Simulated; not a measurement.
# Se on Pt(111): the work function

The potential energy of an electron, averaged over planes parallel to the surface, for a clean slab of Pt(111) and one with Se on its upper face (PBE). Zero is each slab's Fermi level.

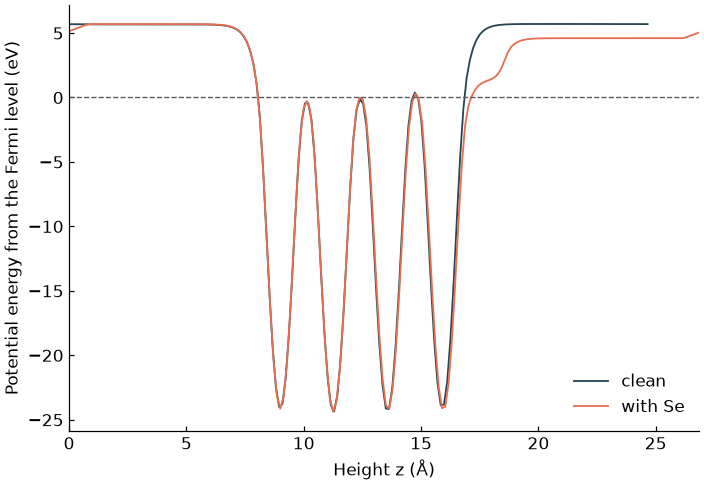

There is one Se atom to 26.6 Å² of surface. Se lowers the work function of the covered face from 5.70 to 4.60 eV; the bare lower face of the same slab stays at 5.69 eV. A drop means that the layer carries a dipole with its positive end outwards, of 0.16 e Å for each adsorbate. The slopes at the cell's edges are the counter-step of the dipole correction.

Values given without a source come from calculations.

Wall times of the underlying runs (PBE, cutoff 420 eV), all on 4 threads of Arm Neoverse V2, shared host:

| run | formula | atoms | k-mesh | wall time |
| --- | --- | --- | --- | --- |
| relaxation of atoms | Pt | 4 | 12×12×1 | 14 s |
| relaxation of atoms and DOS | Pt16Se | 17 | 6×6×1 | 2.1 min |
